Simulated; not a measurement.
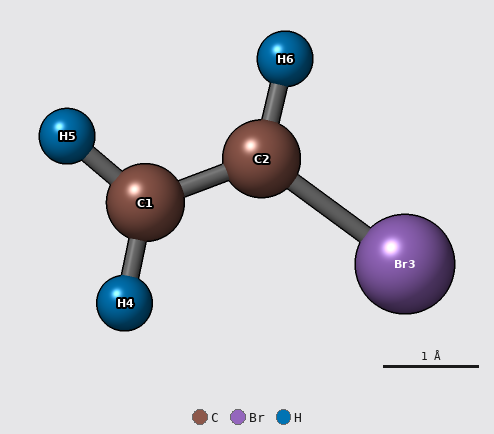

**Figure 1.** The starting structure (ball-and-stick view, seen on its broad side; atoms are numbered from 1 in the order of the input). Bond lengths as drawn: Br–C 1.88 Å, C–C 1.32 Å and C–H 1.08 Å.

## Geometry relaxation of C2H3Br

The run: geometry relaxation of C2H3Br. Method and program: HF/6-31G*, RHF.

The geometry comes from this level: PBE0-D4/def2-TZVP. Figures and captions count atoms from 1; the log counts them from 0 in places.

Output
```
The last accepted step is kept in runs//last_step.txt (removed where the run ends without a failure and the disk answers)
Functional definition: HF
  name "HF"
  exchange = exact_x
  correlation = 0
777 factors; integrals over basis functions are off by at most 3.7e-4 eV
mean field evaluation 1: about -72096.8674 eV, gradient 1.9e1 eV
mean field evaluation 2: about -72096.9083 eV, gradient 1.9e1 eV
mean field evaluation 4: about -72098.0587 eV, gradient 2.6e0 eV
mean field evaluation 8: about -72098.0875 eV, gradient 2.6e-4 eV
mean field -72098.08748153 eV, -2649.5558451072 hartree, gradient 1.8e-5 eV, S^2 0.000000; 0 other end points of the search recorded, 0 dependent functions left out
the calculation of the forces begins
reference -72098.08748153 eV, -2649.5558451072 hartree; 25, 25 occupied and 46, 46 virtual orbitals, 777 factors
relax step   1: F+E_penalty+E_count = -72098.08748153 eV  Δ(F+E_penalty+E_count) = +0.000e0 eV  max|allowed force component| = 6.299e-1 eV/Å  Δτ_max = 0.0000 Å  (33 SCF iters, accepted)
these checks for a lower state are left out or cut short: starts, cluster_reference, orbital_swaps, neighbouring_geometries, increment
777 factors; integrals over basis functions are off by at most 3.6e-4 eV
mean field evaluation 16: about -72098.0971 eV, gradient 1.4e-3 eV
mean field -72098.09705104 eV, -2649.5561967801 hartree, gradient 1.4e-5 eV, S^2 0.000000; 0 other end points of the search recorded, 0 dependent functions left out
the calculation of the forces begins
reference -72098.09705104 eV, -2649.5561967801 hartree; 25, 25 occupied and 46, 46 virtual orbitals, 777 factors
relax step   2: F+E_penalty+E_count = -72098.09705104 eV  Δ(F+E_penalty+E_count) = -9.570e-3 eV  max|allowed force component| = 2.073e-1 eV/Å  Δτ_max = 0.0120 Å  (36 SCF iters, accepted)
these checks for a lower state are left out or cut short: starts, cluster_reference, orbital_swaps, neighbouring_geometries, increment
777 factors; integrals over basis functions are off by at most 3.6e-4 eV
mean field -72098.09769127 eV, -2649.5562203084 hartree, gradient 1.7e-5 eV, S^2 0.000000; 0 other end points of the search recorded, 0 dependent functions left out
the calculation of the forces begins
reference -72098.09769127 eV, -2649.5562203084 hartree; 25, 25 occupied and 46, 46 virtual orbitals, 777 factors
relax step   3: F+E_penalty+E_count = -72098.09769127 eV  Δ(F+E_penalty+E_count) = -6.402e-4 eV  max|allowed force component| = 4.357e-2 eV/Å  Δτ_max = 0.0030 Å  (26 SCF iters, accepted)
these checks for a lower state are left out or cut short: starts, cluster_reference, orbital_swaps, neighbouring_geometries, increment
777 factors; integrals over basis functions are off by at most 3.6e-4 eV
mean field -72098.09773985 eV, -2649.5562220935 hartree, gradient 7.1e-6 eV, S^2 0.000000; 0 other end points of the search recorded, 0 dependent functions left out
the calculation of the forces begins
reference -72098.09773985 eV, -2649.5562220935 hartree; 25, 25 occupied and 46, 46 virtual orbitals, 777 factors
relax step   4: F+E_penalty+E_count = -72098.09773985 eV  Δ(F+E_penalty+E_count) = -4.858e-5 eV  max|allowed force component| = 1.028e-2 eV/Å  Δτ_max = 0.0013 Å  (24 SCF iters, accepted)
these checks for a lower state are left out or cut short: starts, cluster_reference, orbital_swaps, neighbouring_geometries, increment
777 factors; integrals over basis functions are off by at most 3.6e-4 eV
mean field evaluation 32: about -72098.0977 eV, gradient 4.2e-2 eV
mean field -72098.09774832 eV, -2649.5562224049 hartree, gradient 4.7e-5 eV, S^2 0.000000; 0 other end points of the search recorded, 0 dependent functions left out
the calculation of the forces begins
reference -72098.09774832 eV, -2649.5562224049 hartree; 25, 25 occupied and 46, 46 virtual orbitals, 777 factors
relax step   5: F+E_penalty+E_count = -72098.09774832 eV  Δ(F+E_penalty+E_count) = -8.472e-6 eV  max|allowed force component| = 1.766e-3 eV/Å  Δτ_max = 0.0010 Å  (22 SCF iters, accepted)
```

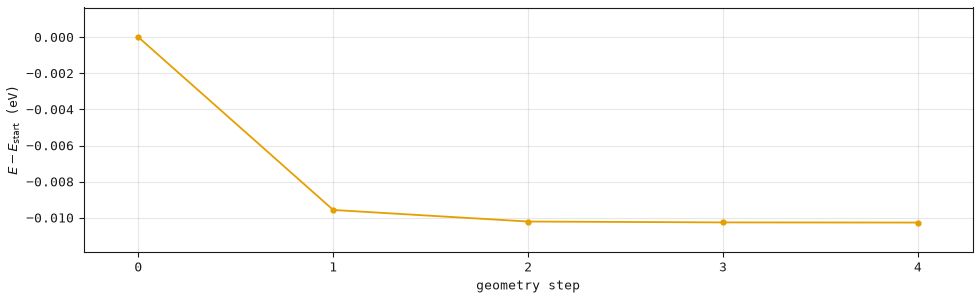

**Figure 2.** Progress of the relaxation, step by step (the first geometry is step 0 here and step 1 in the log). H4 moves most after the best rigid fit: 0.013 Å. Largest moves by element: H 0.013 Å, Br 0.009 Å, C 0.008 Å. Distances before and after: C2–Br3 1.881 → 1.898 Å, C1–H4 1.083 → 1.074 Å, C1–H5 1.084 → 1.075 Å, C1–C2 1.319 → 1.311 Å. The energy falls by 0.010 eV in 4 geometry steps. The largest force component goes from 0.63 to 0.0018 eV/Å. (Atoms are counted from 1 in the order of the input.)

```
777 factors; integrals over basis functions are off by at most 3.6e-4 eV
mean field -72098.09774832 eV, -2649.5562224049 hartree, gradient 4.7e-5 eV, S^2 0.000000; 1 other end points of the search recorded, 0 dependent functions left out
the calculation of the forces begins
reference -72098.09774832 eV, -2649.5562224049 hartree; 25, 25 occupied and 46, 46 virtual orbitals, 777 factors
Total energy: -72098.09774832 eV, -2649.5562224049 hartree
Atom 0 at    -0.548396     0.209439    -0.470597 Å, force     0.001551    -0.001766     0.001085 eV/Å
Atom 1 at     0.414709     0.032389     0.401485 Å, force    -0.000110    -0.000255    -0.000236 eV/Å
Atom 2 at     1.204933    -1.657895     0.747684 Å, force    -0.000243     0.000542    -0.000010 eV/Å
Atom 3 at    -0.959645    -0.593227    -1.052873 Å, force    -0.000314     0.001043    -0.000154 eV/Å
Atom 4 at    -0.953783     1.194284    -0.620114 Å, force    -0.000921     0.000579    -0.000622 eV/Å
Atom 5 at     0.842191     0.815011     0.994416 Å, force     0.000037    -0.000143    -0.000062 eV/Å
Dipole moment:    -0.189663     0.329445    -0.101323 e Å
```

Trajectory as extended XYZ (Å, eV, eV/Å), 5 frames, from step=1 to step=5
```
6
Properties=species:S:1:pos:R:3:forces:R:3 step=1 energy=-72098.08748
C    -0.5505    0.2076   -0.4730    0.1369   0.0019   0.1305
C     0.4182    0.0257    0.4032   -0.3062   0.6299  -0.1401
Br    1.2019   -1.6494    0.7468    0.1384  -0.3134   0.0565
H    -0.9639   -0.6032   -1.0593    0.1178   0.2877   0.1805
H    -0.9554    1.2026   -0.6196    0.1083  -0.3318   0.0235
H     0.8497    0.8166    1.0019   -0.1952  -0.2744  -0.2509
6
Properties=species:S:1:pos:R:3:forces:R:3 step=2 energy=-72098.09705
C    -0.5483    0.2091   -0.4705    0.0164  -0.0319   0.0078
C     0.4158    0.0289    0.4017   -0.0731   0.2073  -0.0198
Br    1.2037   -1.6558    0.7471    0.0468  -0.0962   0.0214
H    -0.9597   -0.5953   -1.0534    0.0117   0.0642   0.0265
H    -0.9526    1.1964   -0.6184    0.0178  -0.0651   0.0014
H     0.8410    0.8166    0.9937   -0.0196  -0.0783  -0.0372
6
Properties=species:S:1:pos:R:3:forces:R:3 step=3 energy=-72098.09769
C    -0.5483    0.2096   -0.4705    0.0139  -0.0316   0.0066
C     0.4150    0.0309    0.4014   -0.0227   0.0436  -0.0113
Br    1.2055   -1.6580    0.7482    0.0032  -0.0089   0.0010
H    -0.9598   -0.5927   -1.0529   -0.0055   0.0019  -0.0052
H    -0.9530    1.1947   -0.6192   -0.0026   0.0059  -0.0013
H     0.8405    0.8156    0.9930    0.0136  -0.0109   0.0102
6
Properties=species:S:1:pos:R:3:forces:R:3 step=4 energy=-72098.09774
C    -0.5484    0.2094   -0.4704    0.0042  -0.0103  -0.0025
C     0.4148    0.0318    0.4014   -0.0051   0.0101  -0.0016
Br    1.2052   -1.6580    0.7480    0.0000  -0.0004  -0.0003
H    -0.9597   -0.5928   -1.0531   -0.0031  -0.0022  -0.0017
H    -0.9534    1.1943   -0.6197   -0.0027   0.0050  -0.0002
H     0.8415    0.8152    0.9937    0.0066  -0.0022   0.0062
6
Properties=species:S:1:pos:R:3:forces:R:3 step=5 energy=-72098.09775
C    -0.5484    0.2094   -0.4706    0.0016  -0.0018   0.0011
C     0.4147    0.0324    0.4015   -0.0001  -0.0003  -0.0002
Br    1.2049   -1.6579    0.7477   -0.0002   0.0005   0.0000
H    -0.9596   -0.5932   -1.0529   -0.0003   0.0010  -0.0002
H    -0.9538    1.1943   -0.6201   -0.0009   0.0006  -0.0006
H     0.8422    0.8150    0.9944    0.0000  -0.0001  -0.0001
```

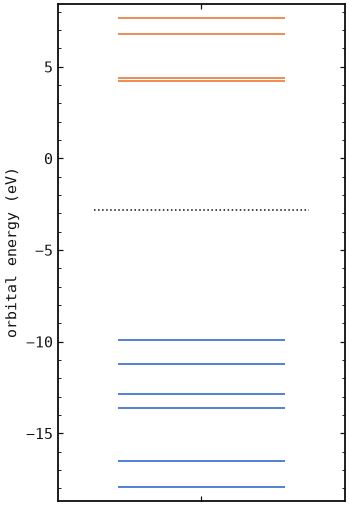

**Figure 3.** Orbital energies near the frontier; the dotted line parts filled from empty levels, and levels within 0.02 eV of each other stand side by side. Highest filled −9.90 eV, lowest empty 4.24 eV, 14.14 eV apart.

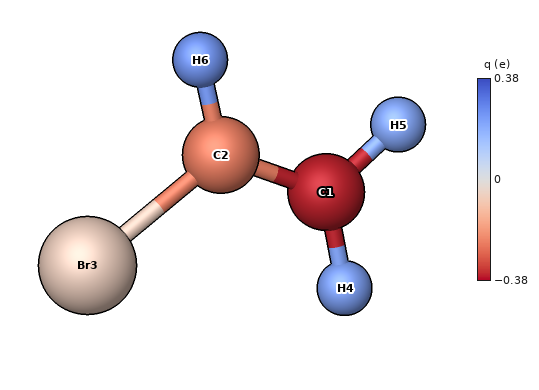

**Figure 4.** Mulliken charges, as the colour of each atom (ball-and-stick view, seen at a tilt; atoms are numbered from 1 in the order of the input). By element: C −0.36 to −0.23, Br −0.06 and H +0.20 to +0.23 e.

This output came from the following input.

Input
```yaml
crystal:
  periodic: [false, false, false]
  atoms:
    - symbol: C
      position_ang: [-0.550460, 0.207600, -0.473000]
    - symbol: C
      position_ang: [0.418150, 0.025740, 0.403150]
    - symbol: Br
      position_ang: [1.201850, -1.649360, 0.746820]
    - symbol: H
      position_ang: [-0.963860, -0.603240, -1.059290]
    - symbol: H
      position_ang: [-0.955390, 1.202650, -0.619610]
    - symbol: H
      position_ang: [0.849720, 0.816610, 1.001930]
basis:
  gaussian:
    orbitals: "6-31G*"
hamiltonian:
  xc: hf
relax:
  f_tol: 0.002
output:
  orbitals: {seedname: orbitals}
```

Launch command:
```bash
dft run in.yaml --threads 1 --pin off --max-ram 3480MiB --events-out events.jsonl --progress --plain --runs-dir runs
```

Key numbers

- outcome: converged
- total energy: −2649.556222 hartree
- basis functions: 71
- largest force: 0.003 eV/Å
- SCF solution under orbital rotations: stable
- HOMO: −9.90 eV
- LUMO: 4.24 eV
- dipole moment: 1.89 D
- hardware: 1 thread of Arm Neoverse V2, 24 GiB of memory available, shared host
- wall time: 6.9 s
- peak memory: 0.12 GiB
